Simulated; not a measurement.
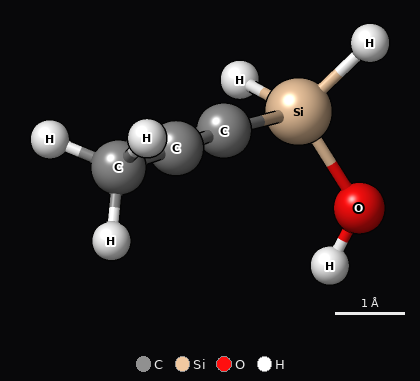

**Figure 1.** The structure as given in the input (ball-and-stick view, seen at a tilt).

Run report: C₃H₆OSi, nudged elastic band

The run: nudged elastic band of C₃H₆OSi. Method and program: RKS B3LYP-D4/6-31G.

It belongs to a series of runs on one base structure; here: band between the two ends.

The input:
```yaml
crystal:
  periodic: [false, false, false]
  atoms:
    - { symbol: C, position_ang: [-0.331501, -1.87236, 1.653854] }
    - { symbol: C, position_ang: [-0.04823, -0.721841, 0.803637] }
    - { symbol: C, position_ang: [0.201134, 0.250673, 0.107133] }
    - { symbol: Si, position_ang: [0.527561, 1.663563, -1.03348] }
    - { symbol: O, position_ang: [0.022212, 1.327029, -2.653871] }
    - { symbol: H, position_ang: [0.580797, -2.438915, 1.875093] }
    - { symbol: H, position_ang: [-1.037267, -2.558414, 1.169981] }
    - { symbol: H, position_ang: [-0.772451, -1.563899, 2.609275] }
    - { symbol: H, position_ang: [-0.180586, 2.87192, -0.483723] }
    - { symbol: H, position_ang: [1.99298, 1.911369, -1.154437] }
    - { symbol: H, position_ang: [-0.889251, 1.073675, -2.872863] }
basis:
  gaussian: { orbitals: "6-31G" }
hamiltonian:
  xc: b3lyp
  dispersion: d4
neb:
  order_check: false
  images: 4
  f_tol: 0.05
  max_iterations: 60
  climbing: false
  final_atoms:
    - { symbol: C, position_ang: [-0.15796606, -1.29675481, 1.12599952] }
    - { symbol: C, position_ang: [-0.2200511, 0.14822261, 0.94887944] }
    - { symbol: C, position_ang: [-0.27795525, 1.3682687, 0.79153449] }
    - { symbol: Si, position_ang: [0.96133881, 1.36844101, -1.23303123] }
    - { symbol: O, position_ang: [-0.26482102, 1.00396947, -2.43248567] }
    - { symbol: H, position_ang: [0.87348046, -1.63911545, 1.26229645] }
    - { symbol: H, position_ang: [-0.5745116, -1.82163376, 0.25879892] }
    - { symbol: H, position_ang: [-0.73761527, -1.59787842, 2.00901348] }
    - { symbol: H, position_ang: [-0.54288255, 2.38313954, 0.98754379] }
    - { symbol: H, position_ang: [1.51784975, -0.08384411, -0.97020897] }
    - { symbol: H, position_ang: [-0.51146816, 0.10998521, -2.72774122] }
  initial_path:
    images:
      - { positions_ang: [[-0.331501, -1.87236, 1.653854], [-0.04823, -0.721841, 0.803637], [0.201134, 0.250673, 0.107133], [0.527561, 1.663563, -1.03348], [0.022212, 1.327029, -2.653871], [0.580797, -2.438915, 1.875093], [-1.037267, -2.558414, 1.169981], [-0.772451, -1.563899, 2.609275], [-0.180586, 2.87192, -0.483723], [1.99298, 1.911369, -1.154437], [-0.889251, 1.073675, -2.872863]] }
      - { positions_ang: [[-0.33075003, -1.82640693, 1.63169284], [-0.05423631, -0.66275746, 0.77181772], [0.18849204, 0.29763602, 0.06661637], [0.58776223, 1.72782107, -1.058144], [-0.04683351, 1.4616619, -2.62373436], [0.56052068, -2.36503897, 1.86089963], [-1.03984699, -2.49219168, 1.13977187], [-0.78325515, -1.48186752, 2.5708666], [-0.22490021, 2.38299805, -0.34742497], [2.02251715, 1.9075382, -1.2122826], [-0.81407188, 0.99340731, -2.7794801]] }
      - { positions_ang: [[-0.32999907, -1.78045385, 1.60953168], [-0.06024263, -0.60367393, 0.73999844], [0.17585007, 0.34459903, 0.02609973], [0.64796345, 1.79207915, -1.08280801], [-0.11587903, 1.59629481, -2.59359772], [0.54024436, -2.29116294, 1.84670626], [-1.04242698, -2.42596935, 1.10956274], [-0.7940593, -1.39983604, 2.5324582], [-0.26921443, 1.8940761, -0.21112694], [2.0520543, 1.90370741, -1.2701282], [-0.73889276, 0.91313961, -2.68609719]] }
      - { positions_ang: [[-0.29529208, -1.66533281, 1.50396079], [-0.09460685, -0.4296612, 0.76904692], [0.08003222, 0.56811817, 0.16298003], [0.73471902, 1.73305475, -1.12271826], [-0.17328563, 1.5316829, -2.54932065], [0.59878105, -2.13120303, 1.72414695], [-0.9498759, -2.2786133, 0.92732633], [-0.78709215, -1.40663192, 2.4124059], [-0.34167374, 1.79632001, 0.08312642], [1.95702825, 1.50466478, -1.2332826], [-0.66333619, 0.72040166, -2.65707284]] }
      - { positions_ang: [[-0.22662907, -1.48104381, 1.31498015], [-0.15732897, -0.1407193, 0.85896318], [-0.09896152, 0.96819344, 0.47725726], [0.84802892, 1.55074788, -1.17787474], [-0.21905333, 1.26782619, -2.49090316], [0.73613075, -1.88515924, 1.4932217], [-0.76219375, -2.05012353, 0.59306263], [-0.76235371, -1.50225517, 2.21070969], [-0.44227815, 2.08972977, 0.53533511], [1.737439, 0.71041034, -1.10174579], [-0.58740218, 0.41519343, -2.69240703]] }
      - { positions_ang: [[-0.15796606, -1.29675481, 1.12599952], [-0.2200511, 0.14822261, 0.94887944], [-0.27795525, 1.3682687, 0.79153449], [0.96133881, 1.36844101, -1.23303123], [-0.26482102, 1.00396947, -2.43248567], [0.87348046, -1.63911545, 1.26229645], [-0.5745116, -1.82163376, 0.25879892], [-0.73761527, -1.59787842, 2.00901348], [-0.54288255, 2.38313954, 0.98754379], [1.51784975, -0.08384411, -0.97020897], [-0.51146816, 0.10998521, -2.72774122]] }
```

Launch command:
```bash
dft run input.yaml --threads 1 --pin off --max-ram 2048MiB --backend cpu --events-out ev --progress --plain --runs-dir out
```

What the program printed:
```
Engine: dft, aarch64-unknown-linux-gnu
Functional definition: B3LYP
  parameter a0 = 0.2
  parameter ax = 0.72
  parameter ac = 0.81
  exchange = (1 - a0 - ax)*slater_x + ax*b88_x + a0*exact_x
  correlation = (1 - ac)*vwn_rpa_c + ac*lyp_c
851 factors; integrals over basis functions are off by at most 1.6e-4 eV
mean field evaluation 1: about -13122.2761 eV, gradient 6.2e1 eV
mean field evaluation 2: about -13111.6211 eV, gradient 9.6e1 eV
mean field evaluation 4: about -13130.4289 eV, gradient 3.0e0 eV
mean field evaluation 8: about -13130.4892 eV, gradient 1.5e-1 eV
mean field evaluation 16: about -13130.4893 eV, gradient 1.2e-5 eV
mean field -13130.48928129 eV, -482.5365809221 hartree, gradient 1.2e-5 eV, S^2 0.000000; 0 other end points of the search recorded, 0 dependent functions left out
the calculation of the forces begins
reference -13130.48953196 eV, -482.5365901339 hartree; 23, 23 occupied and 38, 38 virtual orbitals, 851 factors
851 factors; integrals over basis functions are off by at most 1.7e-4 eV
mean field evaluation 32: about -13129.1123 eV, gradient 2.8e-5 eV
mean field -13129.11227739 eV, -482.4859769620 hartree, gradient 2.8e-5 eV, S^2 0.000000; 0 other end points of the search recorded, 0 dependent functions left out
[... from here on the field's lines of each further geometry are left out, up to the last ...]
NEB iter   1: max|band force component| = 9.716e0 eV/Å  barrier→ = 4.8032 eV  barrier← = 3.4889 eV  Δτ_max = 0.1936 Å  (162 SCF iters)
NEB iter   2: max|band force component| = 3.376e0 eV/Å  barrier→ = 3.8674 eV  barrier← = 2.5532 eV  Δτ_max = 0.2000 Å  (121 SCF iters)
NEB iter   3: max|band force component| = 2.629e0 eV/Å  barrier→ = 3.3876 eV  barrier← = 2.0733 eV  Δτ_max = 0.1942 Å  (126 SCF iters)
NEB iter   4: max|band force component| = 6.144e0 eV/Å  barrier→ = 2.9808 eV  barrier← = 1.6666 eV  Δτ_max = 0.0991 Å  (127 SCF iters)
NEB iter   5: max|band force component| = 2.431e0 eV/Å  barrier→ = 2.4131 eV  barrier← = 1.0988 eV  Δτ_max = 0.2000 Å  (122 SCF iters)
NEB iter   6: max|band force component| = 9.088e-1 eV/Å  barrier→ = 2.5180 eV  barrier← = 1.2037 eV  Δτ_max = 0.1958 Å  (122 SCF iters)
NEB iter   7: max|band force component| = 9.109e-1 eV/Å  barrier→ = 2.4614 eV  barrier← = 1.1471 eV  Δτ_max = 0.1004 Å  (119 SCF iters)
NEB iter   8: max|band force component| = 1.257e0 eV/Å  barrier→ = 2.2827 eV  barrier← = 0.9685 eV  Δτ_max = 0.0505 Å  (123 SCF iters)
NEB iter   9: max|band force component| = 6.991e-1 eV/Å  barrier→ = 2.1933 eV  barrier← = 0.8790 eV  Δτ_max = 0.0501 Å  (126 SCF iters)
NEB iter  10: max|band force component| = 4.291e-1 eV/Å  barrier→ = 2.2640 eV  barrier← = 0.9497 eV  Δτ_max = 0.0502 Å  (123 SCF iters)
NEB iter  11: max|band force component| = 3.655e-1 eV/Å  barrier→ = 2.1924 eV  barrier← = 0.8782 eV  Δτ_max = 0.0503 Å  (123 SCF iters)
NEB iter  12: max|band force component| = 4.019e-1 eV/Å  barrier→ = 2.1866 eV  barrier← = 0.8724 eV  Δτ_max = 0.0250 Å  (122 SCF iters)
NEB iter  13: max|band force component| = 1.065e-1 eV/Å  barrier→ = 2.1940 eV  barrier← = 0.8798 eV  Δτ_max = 0.0497 Å  (114 SCF iters)
NEB iter  14: max|band force component| = 1.959e-1 eV/Å  barrier→ = 2.1787 eV  barrier← = 0.8645 eV  Δτ_max = 0.0249 Å  (118 SCF iters)
NEB iter  15: max|band force component| = 7.917e-2 eV/Å  barrier→ = 2.1717 eV  barrier← = 0.8575 eV  Δτ_max = 0.0252 Å  (119 SCF iters)
NEB iter  16: max|band force component| = 1.652e-1 eV/Å  barrier→ = 2.1644 eV  barrier← = 0.8502 eV  Δτ_max = 0.0125 Å  (120 SCF iters)
the calculation of the forces begins
reference -13129.05823881 eV, -482.4839910809 hartree; 23, 23 occupied and 38, 38 virtual orbitals, 851 factors
851 factors; integrals over basis functions are off by at most 1.7e-4 eV
mean field evaluation 608: about -13128.3343 eV, gradient 2.4e-4 eV
mean field -13128.33429840 eV, -482.4573867615 hartree, gradient 1.6e-5 eV, S^2 0.000000; 1 other end points of the search recorded, 0 dependent functions left out
the calculation of the forces begins
reference -13128.33454724 eV, -482.4573959063 hartree; 23, 23 occupied and 38, 38 virtual orbitals, 851 factors
NEB iter  17: max|band force component| = 4.583e-2 eV/Å  barrier→ = 2.1436 eV  barrier← = 0.8293 eV  Δτ_max = 0.0000 Å  (219 SCF iters)
```

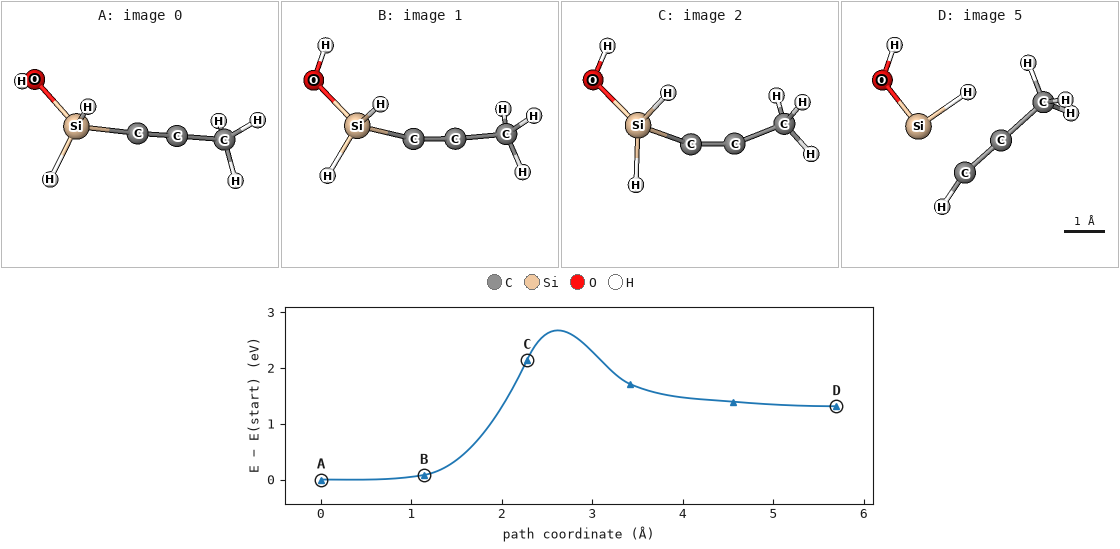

**Figure 2.** Images of the last band (counted from 0; ball-and-stick, seen at a tilt) above the energy along the path; the line is a cubic interpolation that uses the forces. The highest image is number 2, 2.144 eV above the start and 0.829 eV above the end; the end lies 1.314 eV above the start. The path is 5.70 Å long. The band converged in 17 iterations.

```
Total energy: -13128.65521767 eV, -482.4691803272 hartree
Atom 0 at    -0.283095    -1.675904     1.533578 Å, force    -0.048278    -0.290373     0.262291 eV/Å
Atom 1 at    -0.378893    -0.324058     1.046778 Å, force    -0.032513    -0.437106    -0.012324 eV/Å
Atom 2 at    -0.294744     0.626857     0.297227 Å, force     0.442862    -1.054688    -1.135949 eV/Å
Atom 3 at     0.480074     1.701730    -1.025469 Å, force    -1.096770    -0.990483     1.219474 eV/Å
Atom 4 at    -0.234624     1.498556    -2.606303 Å, force    -0.090999     0.284337     0.191675 eV/Å
Atom 5 at     0.752468    -2.009282     1.380502 Å, force    -0.061743    -0.199311     0.197392 eV/Å
Atom 6 at    -0.930064    -2.304547     0.911320 Å, force    -0.044612    -0.241075     0.203922 eV/Å
Atom 7 at    -0.549637    -1.794983     2.581061 Å, force    -0.052859    -0.197246     0.225592 eV/Å
Atom 8 at    -0.158541     2.564158     0.092400 Å, force     1.088439     1.959816    -1.595328 eV/Å
Atom 9 at     1.857157     1.062721    -1.196457 Å, force    -0.016381     0.851985     0.339702 eV/Å
Atom 10 at    -0.194703     0.597552    -2.994037 Å, force    -0.087146     0.314144     0.103554 eV/Å
Dipole moment:     0.309859    -0.508070     0.133421 e Å
this run last wrote the band of iteration 17 to [file]
```

The last band as extended XYZ (Å, eV, eV/Å):
```
11
Properties=species:S:1:pos:R:3:forces:R:3 image=0 energy=-13130.79854
C    -0.3315   -1.8724    1.6539   -0.0012  -0.0010   0.0000
C    -0.0482   -0.7218    0.8036    0.0021   0.0059  -0.0042
C     0.2011    0.2507    0.1071   -0.0012  -0.0041   0.0035
Si    0.5276    1.6636   -1.0335   -0.0043  -0.0031  -0.0073
O     0.0222    1.3270   -2.6539    0.0024   0.0017   0.0048
H     0.5808   -2.4389    1.8751    0.0003   0.0001   0.0004
H    -1.0373   -2.5584    1.1700    0.0004   0.0000   0.0005
H    -0.7725   -1.5639    2.6093    0.0000  -0.0003   0.0004
H    -0.1806    2.8719   -0.4837    0.0008   0.0002   0.0012
H     1.9930    1.9114   -1.1544    0.0009   0.0003   0.0007
H    -0.8893    1.0737   -2.8729   -0.0002   0.0001   0.0000
11
Properties=species:S:1:pos:R:3:forces:R:3 image=1 energy=-13130.71699
C    -0.3168   -1.8411    1.6190   -0.0132  -0.0662   0.0258
C    -0.2447   -0.5867    0.8918    0.0430  -0.0948  -0.0525
C    -0.1007    0.4197    0.2189    0.0713  -0.0836  -0.0351
Si    0.4215    1.7010   -0.9817   -0.0251  -0.0004   0.0089
O    -0.3544    1.5496   -2.5223   -0.0357   0.0238   0.0442
H     0.6723   -2.3146    1.6209   -0.0305  -0.1142   0.0865
H    -1.0169   -2.5254    1.1270   -0.0313  -0.0841   0.0738
H    -0.6345   -1.7155    2.6587   -0.0354   0.0246   0.0249
H     0.0336    3.0274   -0.4340    0.0660   0.1688  -0.1888
H     1.9054    1.5070   -1.1485    0.0211   0.1707   0.0243
H    -0.2994    0.7214   -3.0292   -0.0303   0.0553  -0.0121
11
Properties=species:S:1:pos:R:3:forces:R:3 image=2 energy=-13128.65497
C    -0.2831   -1.6759    1.5336   -0.0483  -0.2904   0.2623
C    -0.3789   -0.3241    1.0468   -0.0325  -0.4371  -0.0123
C    -0.2947    0.6269    0.2972    0.4429  -1.0547  -1.1359
Si    0.4801    1.7017   -1.0255   -1.0968  -0.9905   1.2195
O    -0.2346    1.4986   -2.6063   -0.0910   0.2843   0.1917
H     0.7525   -2.0093    1.3805   -0.0617  -0.1993   0.1974
H    -0.9301   -2.3045    0.9113   -0.0446  -0.2411   0.2039
H    -0.5496   -1.7950    2.5811   -0.0529  -0.1972   0.2256
H    -0.1585    2.5642    0.0924    1.0884   1.9598  -1.5953
H     1.8572    1.0627   -1.1965   -0.0164   0.8520   0.3397
H    -0.1947    0.5976   -2.9940   -0.0871   0.3141   0.1036
11
Properties=species:S:1:pos:R:3:forces:R:3 image=3 energy=-13129.08688
C    -0.2827   -1.6231    1.4562    0.0086   0.0895  -0.0829
C    -0.3478   -0.2284    1.0190    0.0139   0.0624   0.0082
C    -0.3815    0.9371    0.6619   -0.1214   0.3224   0.3468
Si    0.8468    2.0308   -1.4060    0.3454   0.3435  -0.3568
O    -0.2181    1.4296   -2.6392    0.0011  -0.0746  -0.0578
H     0.7321   -2.0233    1.3503    0.0097   0.0014  -0.0211
H    -0.9597   -2.2637    0.8795    0.0026   0.0282  -0.0243
H    -0.5622   -1.7183    2.5142    0.0060   0.0734  -0.0604
H    -0.4482    2.0074    0.5198   -0.2933  -0.5745   0.3821
H     1.8769    0.8535   -1.3030    0.0255  -0.1976  -0.0957
H    -0.1903    0.5412   -3.0321    0.0018  -0.0742  -0.0381
11
Properties=species:S:1:pos:R:3:forces:R:3 image=4 energy=-13129.40271
C    -0.2017   -1.4418    1.2979    0.0144   0.0287  -0.0338
C    -0.3158   -0.0193    0.9929    0.0013  -0.0036   0.0071
C    -0.4382    1.1804    0.7838   -0.0165   0.0567   0.0214
Si    0.9875    1.6132   -1.3001    0.0603  -0.0254   0.0611
O    -0.1509    1.2698   -2.5799    0.0075  -0.0186   0.0019
H     0.8157   -1.8169    1.1478    0.0270   0.0274  -0.0385
H    -0.8812   -2.0449    0.6852    0.0192   0.0271  -0.0386
H    -0.4660   -1.6171    2.3495    0.0162   0.0060  -0.0222
H    -0.7157    2.2052    0.8551   -0.0644   0.0251   0.0496
H     1.7121    0.2110   -1.2100   -0.0535  -0.0836   0.0005
H    -0.2803    0.4032   -3.0015   -0.0115  -0.0398  -0.0084
11
Properties=species:S:1:pos:R:3:forces:R:3 image=5 energy=-13129.48430
C    -0.1580   -1.2968    1.1260    0.0051  -0.0115  -0.0027
C    -0.2201    0.1482    0.9489   -0.0083  -0.0063   0.0081
C    -0.2780    1.3683    0.7915    0.0119   0.0098  -0.0201
Si    0.9613    1.3684   -1.2330   -0.0027  -0.0039  -0.0017
O    -0.2648    1.0040   -2.4325   -0.0006  -0.0101  -0.0012
H     0.8735   -1.6391    1.2623   -0.0170   0.0043  -0.0023
H    -0.5745   -1.8216    0.2588    0.0063   0.0056   0.0154
H    -0.7376   -1.5979    2.0090    0.0076   0.0012  -0.0101
H    -0.5429    2.3831    0.9875   -0.0059  -0.0024   0.0098
H     1.5178   -0.0838   -0.9702   -0.0006   0.0006  -0.0006
H    -0.5115    0.1100   -2.7277    0.0043   0.0128   0.0053
```

Results in brief:

| quantity | value |
| --- | --- |
| outcome | converged |
| highest image above the start | 2.144 eV |
| highest image above the end | 0.829 eV |
| hardware | 1 thread of Arm Neoverse V2, 24 GiB of memory available, shared host |
| wall time | 3.3 min |
| peak memory | 0.14 GiB |

Notes:

Whether the highest image is a saddle point, and of what order, was not checked.
